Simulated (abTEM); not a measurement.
# Simulated microscope pictures of MgS along [001]

MgS (space group Fm3̄m, No. 225), with a = 5.227 Å. Multislice simulation (abTEM) with 300 keV electrons focused to a probe of 21 mrad half-angle, through 21 Å of crystal along [001], averaged over 2 snapshots of vibrating atoms. The potential is that of free atoms plus the change by bonding from a PBE density from GPAW (a 450 eV cutoff and 6 × 6 × 6 k-points). The annular bright-field detector collects from 10 to 21 mrad. Columns that are equal by symmetry are averaged. Symbols in the lower left quarter mark the atom columns.

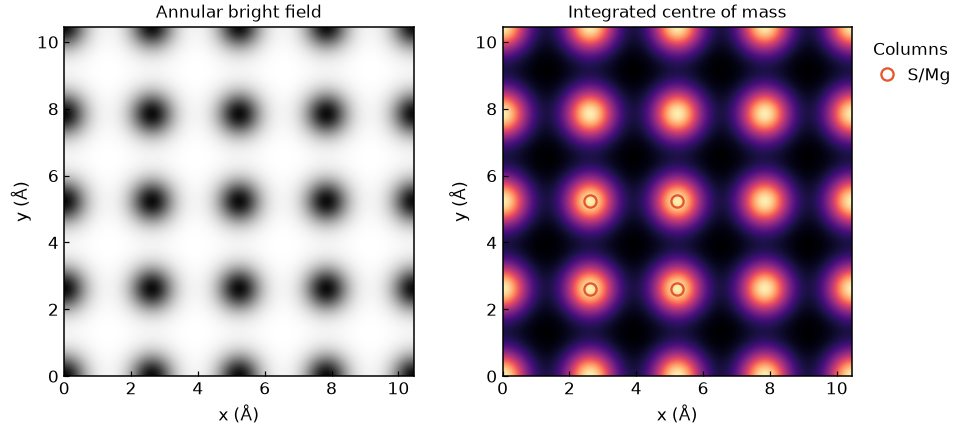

In the annular bright field atoms are dark: the S/Mg column lies about 11 % under the open gap. The integrated centre-of-mass signal is built from the deflection of the beam and is bright on the atoms.

The run (abTEM, STEM image, MgS) took 26 s on 1 thread of Intel Xeon Platinum 8488C (Sapphire Rapids), shared host.
